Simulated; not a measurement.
# Transmission: linear Tc chain; one Tc replaced by Ba

The transmission of a linear Tc chain; one Tc replaced by Ba, at zero bias (PBE). The grey steps count the channels that the perfect lead has open at each energy, the most that could pass. Both spins are treated alike.

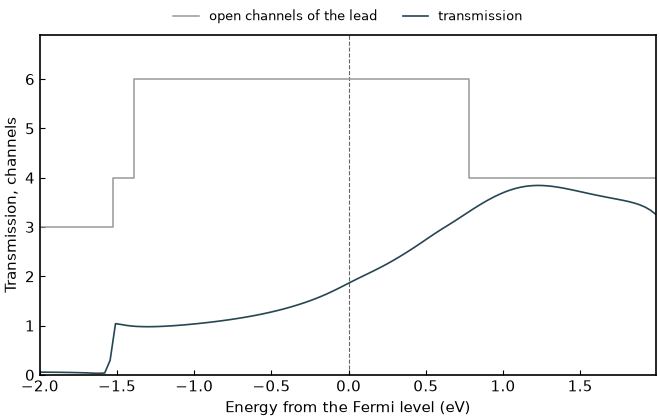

At the Fermi level the lead offers six channels for each spin, of which 1.85 get through. That makes a conductance of 1.85 G₀ (G₀ = 2e²/h). Within this window the smallest share passes near −1.6 eV: 0.032 of three channels. The leads are straight, evenly spaced chains, which a free chain of such atoms needn't be.

Unless a measurement is named, the values are calculated.

The run (SCF, transmission and DOS, PBE, BaTc11, 12 atoms, k-mesh 1×1×5, cutoff 500 eV) took 88 s on 4 threads of Arm Neoverse V1, shared host.
